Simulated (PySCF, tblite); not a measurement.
# C3H12BrPSi2: geometry, infrared bands and NMR shifts

Aim: predict the infrared bands and NMR shifts of C3H12BrPSi2 (`C[Si@@H](P)C[C@@H]([SiH3])Br`).

The runs use tblite 0.8.0 and PySCF 2.14.0, with density-fitted response routines of our own; the level of theory stands in each step. All values are computed, except where a source is named. Atoms are numbered from 0 throughout.

## Step 1: Starting geometry

19 atoms, charge 0, multiplicity 1; geometry from: force field or distance geometry start.

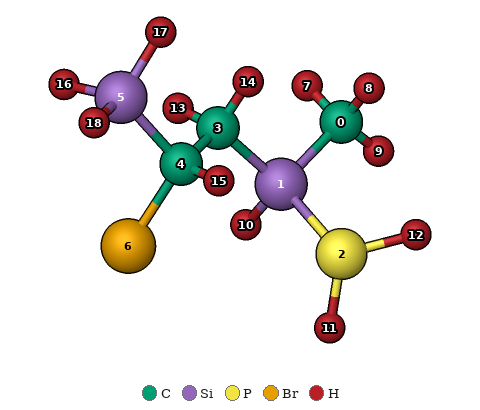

As it starts; carbon teal, silicon purple, phosphorus yellow, bromine amber, hydrogen red, atoms numbered.

## Step 2: Relaxing the molecule with GFN2-xTB

What the job is given:

```
{"job": {"kind": "relax", "xc": "GFN2-xTB", "basis": "xTB"}, "charge": 0, "multiplicity": 1}
C     -2.297600     1.011600     1.054500
Si    -1.287200    -0.347300     0.238400
P     -1.880300    -0.576100    -1.839300
C      0.484800     0.145400     0.467900
C      1.438800    -0.518600    -0.481200
Si     3.146400     0.133000    -0.061100
Br     1.408700    -2.457900    -0.352000
H     -1.903900     1.122000     2.091300
H     -2.097100     1.981800     0.560200
H     -3.381900     0.756800     1.046100
H     -1.619200    -1.581500     1.017000
H     -2.307300    -1.925300    -2.171600
H     -2.924400     0.419000    -2.125400
H      0.783100    -0.096300     1.519200
H      0.526000     1.256900     0.352300
H      1.228800    -0.237900    -1.540600
H      3.517200    -0.436400     1.253100
H      3.046700     1.588300     0.080400
H      4.108800    -0.228300    -1.116600
```

Started as:

```
$ OMP_NUM_THREADS=1 python probes_run.py task.json out
```

This one command runs all jobs of the session in turn.

Output:

```text
step      E/eV     max force
  0    -613.62260    2.409
  1    -613.91809    1.701
  2    -614.20759    1.320
  3    -614.35206    1.173
  4    -614.49017    0.978
  5    -614.52763    0.535
  6    -614.55339    0.344
  7    -614.56212    0.316
  8    -614.57474    0.311
  9    -614.58127    0.228
 10    -614.58678    0.184
 11    -614.59131    0.172
 12    -614.59652    0.196
 13    -614.60215    0.212
 14    -614.60729    0.186
 15    -614.61080    0.129
 16    -614.61289    0.112
 17    -614.61440    0.080
 18    -614.61599    0.102
 19    -614.61770    0.116
 20    -614.61951    0.136
 21    -614.62158    0.128
 22    -614.62419    0.120
 23    -614.62749    0.169
 24    -614.63094    0.170
 25    -614.63358    0.103
 26    -614.63515    0.104
 27    -614.63636    0.105
 28    -614.63817    0.169
 29    -614.64114    0.217
 30    -614.64525    0.193
 31    -614.64909    0.152
 32    -614.65176    0.101
 33    -614.65363    0.135
 34    -614.65523    0.133
 35    -614.65666    0.108
 36    -614.65760    0.092
 37    -614.65817    0.061
 38    -614.65871    0.063
 39    -614.65943    0.072
 40    -614.66029    0.080
 41    -614.66115    0.089
 42    -614.66197    0.075
 43    -614.66280    0.073
 44    -614.66375    0.074
 45    -614.66483    0.081
 46    -614.66605    0.087
 47    -614.66754    0.098
 48    -614.66912    0.100
 49    -614.67030    0.070
 50    -614.67100    0.080
 51    -614.67171    0.071
 52    -614.67266    0.092
 53    -614.67428    0.086
 54    -614.67503    0.054
 55    -614.67553    0.053
 56    -614.67601    0.051
 57    -614.67657    0.063
 58    -614.67717    0.065
 59    -614.67780    0.068
 60    -614.67850    0.078
 61    -614.67943    0.094
 62    -614.68063    0.108
 63    -614.68153    0.183
 64    -614.68292    0.187
 65    -614.68433    0.096
 66    -614.68596    0.062
 67    -614.68708    0.086
 68    -614.68807    0.089
 69    -614.68898    0.064
 70    -614.69043    0.088
 71    -614.69173    0.106
 72    -614.69313    0.117
 73    -614.69407    0.071
 74    -614.69473    0.059
 75    -614.69505    0.051
 76    -614.69555    0.047
 77    -614.69584    0.039
 78    -614.69609    0.035
 79    -614.69630    0.037
 80    -614.69654    0.036
 81    -614.69676    0.033
 82    -614.69692    0.023
 83    -614.69702    0.024
 84    -614.69709    0.023
 85    -614.69716    0.026
 86    -614.69722    0.020
 87    -614.69729    0.020
 88    -614.69735    0.022
 89    -614.69741    0.023
 90    -614.69748    0.024
 91    -614.69754    0.017
 92    -614.69758    0.014
 93    -614.69761    0.014
 94    -614.69765    0.020
 95    -614.69768    0.019
 96    -614.69771    0.011
 97    -614.69772    0.009
```

Hardware: 1 thread of Arm Neoverse V2, shared host.

Along the way: (not every step is listed)

```tsv
step	energy from step 0 (eV)	largest force (eV/Å)
0	0.0000	2.4087
1	-0.2955	1.7006
2	-0.5850	1.3199
3	-0.7295	1.1728
4	-0.8676	0.9776
5	-0.9050	0.5350
6	-0.9308	0.3437
7	-0.9395	0.3158
8	-0.9521	0.3111
16	-0.9903	0.1121
24	-1.0083	0.1696
32	-1.0292	0.1009
40	-1.0377	0.0802
48	-1.0465	0.1003
56	-1.0534	0.0506
64	-1.0603	0.1873
72	-1.0705	0.1172
80	-1.0739	0.0359
88	-1.0747	0.0220
92	-1.0750	0.0144
93	-1.0750	0.0142
94	-1.0750	0.0202
95	-1.0751	0.0195
96	-1.0751	0.0106
97	-1.0751	0.0090
```

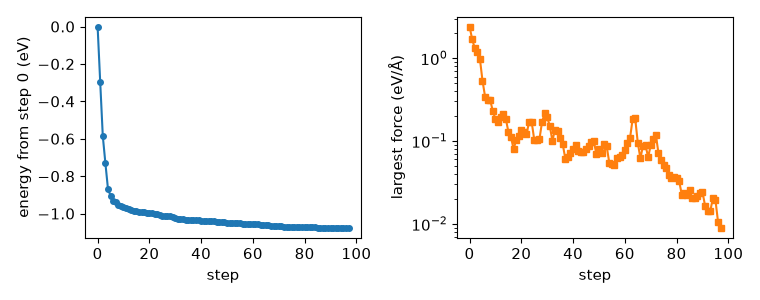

Energy and force, step by step.

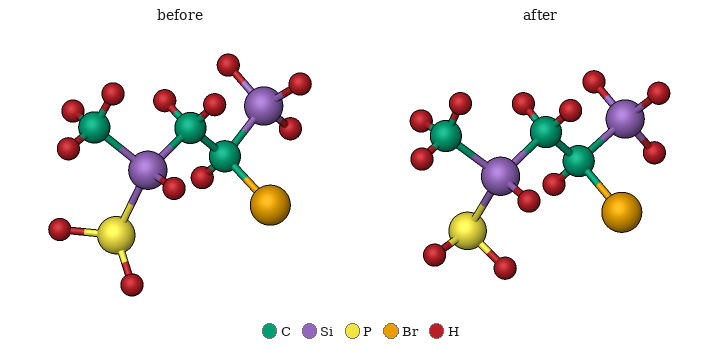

The geometry before (left) and after (right).

Distances of close pairs at the start and the end, largest changes first:

```tsv
bond	before (Å)	after (Å)	change (Å)
P2–H12	1.470	1.382	-0.089
Si1–P2	2.173	2.252	+0.079
P2–H11	1.454	1.382	-0.072
Si1–C3	1.853	1.919	+0.065
C4–Si5	1.875	1.913	+0.038
C0–H7	1.115	1.085	-0.030
C0–H9	1.114	1.085	-0.029
C4–Br6	1.944	1.973	+0.029
```

The final coordinates are the input of the step that follows.

## Step 3: Infrared spectrum with GFN2-xTB

What the job is given:

```
{"job": {"kind": "ir", "xc": "GFN2-xTB", "basis": "xTB"}, "charge": 0, "multiplicity": 1}
C     -2.492527     1.031682     1.125080
Si    -1.379972    -0.258920     0.282532
P     -1.671640    -0.111272    -1.945164
C      0.455672     0.218927     0.571085
C      1.396048    -0.411749    -0.432657
Si     3.243791     0.018245    -0.183743
Br     1.270543    -2.377180    -0.320127
H     -2.232974     1.155498     2.170813
H     -2.408999     2.000215     0.640992
H     -3.532674     0.728247     1.075685
H     -1.649508    -1.586532     0.857824
H     -1.352511    -1.429816    -2.208671
H     -3.026291    -0.381704    -1.907899
H      0.757787    -0.054505     1.583355
H      0.572351     1.302929     0.490261
H      1.059028    -0.184094    -1.447833
H      3.602290    -0.431244     1.159617
H      3.372232     1.470066    -0.312595
H      4.007551    -0.689544    -1.206017
```

Output:

```text
mode    cm-1     km/mol
  1      35.7      1.06
  2      68.1      1.35
  3      75.3      0.85
  4     109.5      0.36
  5     119.2      0.91
  6     138.0      5.19
  7     144.9      9.34
  8     150.5      0.49
  9     166.7      1.09
 10     181.3      4.62
 11     266.7      0.67
 12     315.1      4.84
 13     459.0     12.94
 14     468.4      4.08
 15     549.2     32.64
 16     573.3    152.08
 17     594.5    128.34
 18     644.7     80.87
 19     673.1      9.72
 20     679.4      2.03
 21     708.0     40.91
 22     753.6     47.65
 23     760.7    163.67
 24     765.9     23.21
 25     768.2     85.49
 26     784.5    433.49
 27     798.2    173.74
 28     827.0    143.94
 29     832.6     76.13
 30    1062.5      9.38
 31    1119.5     26.48
 32    1143.1     32.85
 33    1150.5     12.86
 34    1221.8     13.34
 35    1294.1     17.16
 36    1367.8     10.09
 37    1463.8      2.47
 38    1480.8      0.49
 39    1487.4      0.38
 40    2184.4    198.43
 41    2280.3    289.91
 42    2299.9    210.48
 43    2316.7    232.25
 44    2318.2     76.79
 45    2398.0    170.23
 46    2918.6     26.41
 47    2950.8     31.86
 48    2976.0     19.13
 49    3037.7     18.66
 50    3052.9     21.11
 51    3054.3     16.65
```

The strongest bands and the atoms that carry them (share of the mass-weighted mode):

```tsv
cm⁻¹	km/mol	atoms
761	163.7	H17 27 %, C0 17 %, Si1 16 %, H18 12 %
784	433.5	H17 31 %, H16 27 %, H18 27 %
798	173.7	C4 21 %, C3 16 %, H14 14 %
2184	198.4	H10 97 %
2280	289.9	H17 97 %
2300	210.5	H16 96 %
2317	232.2	H18 96 %
2398	170.2	H11 49 %, H12 47 %
```

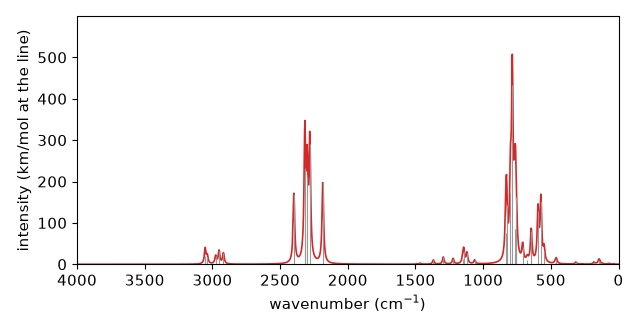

The infrared spectrum from these modes, unscaled. Lines are broadened to a width of 14 cm⁻¹ (Lorentzian).

## Step 4: Shielding tensors: PBE0/pcSseg-1

Same as in step 3 but for these lines:

```diff
@@ -1,2 +1,2 @@
-{"job": {"kind": "ir", "xc": "GFN2-xTB", "basis": "xTB"}, "charge": 0, "multiplicity": 1}
+{"job": {"kind": "nmr", "xc": "PBE0", "basis": "pcSseg-1"}, "charge": 0, "multiplicity": 1}
 C     -2.492527     1.031682     1.125080
```

Method: GIAO PBE0/pcSseg-1 NMR shielding, non-relativistic, gas phase.

Output:

```text
coarse grid: 71776 points
cycle   1  E = -3614.8486574295  dE = -9.342e-01  |g| = 7.762e-01  |ddm| = 3.935e+00
cycle   2  E = -3614.8491222339  dE = -4.648e-04  |g| = 5.185e-01  |ddm| = 7.079e-01
cycle   3  E = -3614.8907227014  dE = -4.160e-02  |g| = 1.459e-01  |ddm| = 4.929e-01
cycle   4  E = -3614.8959568217  dE = -5.234e-03  |g| = 2.799e-02  |ddm| = 1.710e-01
cycle   5  E = -3614.8961361479  dE = -1.793e-04  |g| = 1.114e-02  |ddm| = 4.414e-02
cycle   6  E = -3614.8961682706  dE = -3.212e-05  |g| = 1.916e-03  |ddm| = 1.209e-02
cycle   7  E = -3614.8961690725  dE = -8.020e-07  |g| = 5.058e-04  |ddm| = 2.638e-03
final grid: 146944 points
cycle   8  E = -3614.8961191981  dE = -2.167e-08  |g| = 6.008e-04  |ddm| = 2.299e-03
cycle   9  E = -3614.8961191129  dE =  8.519e-08  |g| = 8.343e-04  |ddm| = 1.749e-03
cycle  10  E = -3614.8961192984  dE = -1.854e-07  |g| = 9.774e-05  |ddm| = 9.504e-04
cycle  11  E = -3614.8961193011  dE = -2.699e-09  |g| = 1.040e-05  |ddm| = 1.304e-04
cycle  12  E = -3614.8961193011  dE = -2.547e-11  |g| = 3.378e-06  |ddm| = 1.597e-05
converged SCF energy = -3614.8961193011

GIAO shielding tensors (ppm)
atom      isotropic    diamagn.    paramagn.     s11        s22        s33       span
  0 C      190.311     253.044     -62.733    186.284    189.761    194.887      8.604
  1 Si     365.864     880.917    -515.053    327.378    375.159    395.054     67.675
  2 P      625.342     968.581    -343.239    555.912    628.440    691.675    135.763
  3 C      160.263     254.518     -94.255    143.416    154.301    183.072     39.657
  4 C      141.498     250.837    -109.339    104.716    140.226    179.552     74.836
  5 Si     402.930     879.368    -476.438    369.536    376.368    462.886     93.349
  6 Br    2222.123    3125.209    -903.086   1722.203   2010.795   2933.371   1211.168
  7 H       31.487      30.600       0.887     26.119     29.101     39.240     13.120
  8 H       31.578      31.195       0.384     27.015     29.784     37.936     10.922
  9 H       31.529      28.932       2.598     26.431     28.705     39.453     13.022
 10 H       26.337      30.180      -3.843     22.223     26.499     30.289      8.066
 11 H       30.115      30.880      -0.765     23.104     29.563     37.678     14.574
 12 H       30.858      30.144       0.714     25.084     27.576     39.915     14.832
 13 H       30.177      33.397      -3.220     25.796     30.402     34.333      8.537
 14 H       30.717      34.244      -3.527     24.460     30.021     37.670     13.211
 15 H       28.074      32.431      -4.357     24.310     26.906     33.006      8.696
 16 H       27.755      29.000      -1.244     24.351     26.460     32.455      8.104
 17 H       27.580      28.666      -1.085     23.469     25.450     33.821     10.352
 18 H       27.517      28.647      -1.130     23.294     25.828     33.428     10.134
```

It took 40 s on 1 thread of Arm Neoverse V2, shared host; peak memory 0.96 GiB.

The references, computed at this level on geometries of the same kind, shield at (ppm): 1H TMS 31.72, 13C TMS 186.9, 29Si TMS 349.2, 31P H3PO4 318.4, 79Br HBr 2622. Their shielding less the atom's gives the shift. The references are single molecules in the gas phase, so shifts against H2O, NH3, PH3, H3PO4 or CFCl3 are not on the usual liquid scales and can be off by tens of ppm. Atoms listed in one row are averaged.

```tsv
atoms	environment	σ (ppm)	δ (ppm)	δ scaled to CDCl3
C4	sp3 CH bonded to Br and Si	141.5	45.4	27.6
C3	sp3 CH2 bonded to Si	160.3	26.7	24.1
C0	methyl carbon bonded to Si	190.3	-3.4	-5.2
H10	hydrogen on a silicon bonded to 2 C, P	26.34	5.38	–
H16, H17, H18	hydrogen on a silicon bonded to C	27.62	4.10	–
H15	hydrogen on an sp3 CH bonded to Br and Si	28.07	3.64	3.54
H13	hydrogen on an sp3 CH2 bonded to Si	30.18	1.54	1.56
H11, H12	hydrogen on a phosphorus bonded to Si	30.49	1.23	–
H14	hydrogen on an sp3 CH2 bonded to Si	30.72	1.00	1.05
H7, H8, H9	hydrogen on a methyl carbon bonded to Si	31.53	0.19	0.28
Si1	silicon bonded to 2 C, P, H	365.9	-16.7	–
Si5	silicon bonded to C, 3 H	402.9	-53.8	–
P2	phosphorus bonded to Si, 2 H	625.3	-307.0	–
Br6	bromine bonded to C	2222	400	–
```

The scaled column applies a straight-line fit of computed shieldings to shifts measured in CDCl3, with any fitted terms for Cl, Br or S neighbours (root-mean-square error 0.16 ppm for H, 1.9 ppm for C).

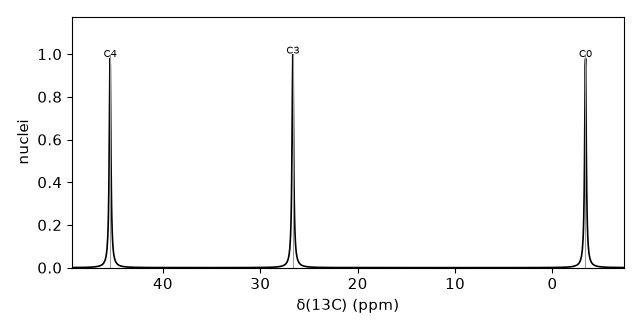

13C lines at the computed shifts, without couplings. Lines are broadened to a width of 0.20 ppm (Lorentzian).

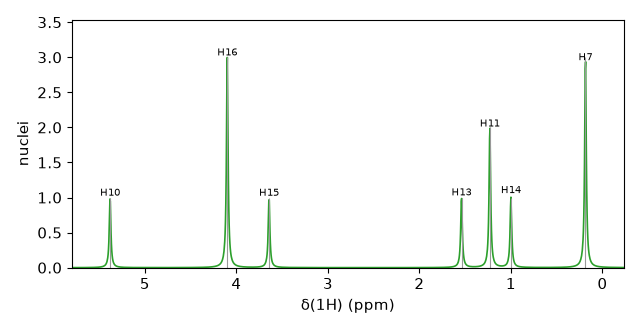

1H lines at the computed shifts, without couplings. Lines are broadened to a width of 0.02 ppm (Lorentzian).

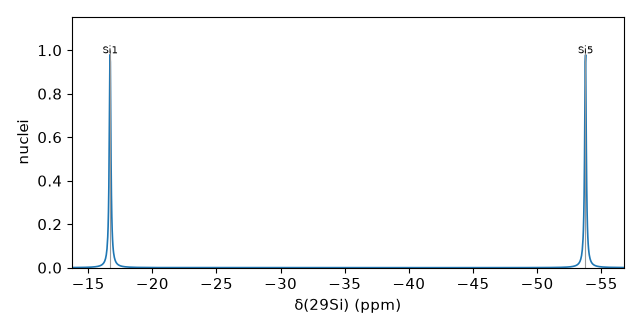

29Si lines at the computed shifts, without couplings. Lines are broadened to a width of 0.15 ppm (Lorentzian).

Charges from the same density, by scheme (e):

```tsv
atoms	Mulliken	IAO	Hirshfeld	ESP fit
C0	-0.61	-0.71	-0.21	-0.56
Si1	0.59	0.74	0.31	0.55
P2	-0.26	-0.14	-0.03	-0.41
C3	-0.45	-0.53	-0.17	-0.29
C4	-0.54	-0.38	-0.09	-0.47
Si5	0.57	0.61	0.30	0.34
Br6	-0.15	-0.08	-0.02	-0.07
```

Hirshfeld charges:

C0 -0.21; Si1 0.31; P2 -0.03; C3 -0.17; C4 -0.09; Si5 0.30; Br6 -0.02; H7 0.04; H8 0.04; H9 0.04; H10 -0.09; H11 -0.01; H12 -0.01; H13 0.04; H14 0.04; H15 0.03; H16 -0.07; H17 -0.07; H18 -0.07

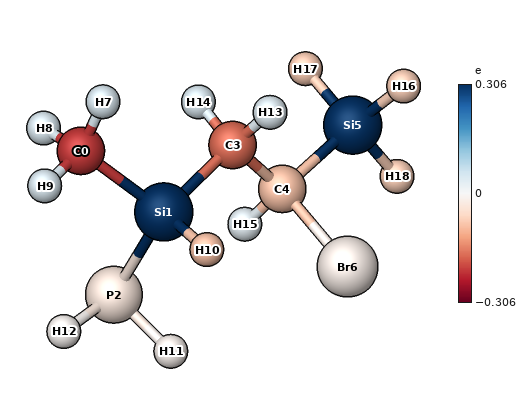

Hirshfeld charges, as colours on the atoms.

Mayer bond orders: C0–Si1 0.96, Si1–P2 1.03, Si1–C3 0.86, C3–C4 1.00, C4–Si5 0.83, C4–Br6 0.99.

## Step 5: What came out

```
                                                              quantity                                         value
                             strongest single infrared mode (GFN2-xTB)                          784 cm⁻¹, 433 km/mol
                                          zero-point energy (GFN2-xTB)                                 82.9 kcal/mol
                                13C shifts against TMS (PBE0/pcSseg-1)                          45.4, 26.7, -3.4 ppm
1H shifts against TMS (PBE0/pcSseg-1, means over atoms taken as alike)  5.38, 4.10, 3.64, 1.54, 1.23, 1.00, 0.19 ppm
                               29Si shifts against TMS (PBE0/pcSseg-1)                              -16.7, -53.8 ppm
                              31P shifts against H3PO4 (PBE0/pcSseg-1)                                    -307.0 ppm
                               79Br shifts against HBr (PBE0/pcSseg-1)                                       400 ppm
```

**Reading.** Relaxing lowered the energy by 1.075 eV in 97 steps; the close pair that moved most is P2–H12, from 1.470 to 1.382 Å. No mode is imaginary among the 51: a minimum at this level. The strongest single mode, at 784 cm⁻¹, has its largest shares on H17, H16 and H18 (the list is cut at 3 atoms). GFN2-xTB is a fitted tight-binding method: band positions and strengths are rough. Its intensities can rank the bands wrongly. C4 stands next to heavy halogen, whose spin-orbit shielding this run leaves out, so the computed shift lies too far downfield, most of all for carbon beside Br or I. At PBE0/pcSseg-1: Shielding is most anisotropic at Br6 (span 1211 ppm, paramagnetic term -903 ppm). Spin-orbit coupling is left out, which matters for shieldings and couplings at and beside the heavy atoms.
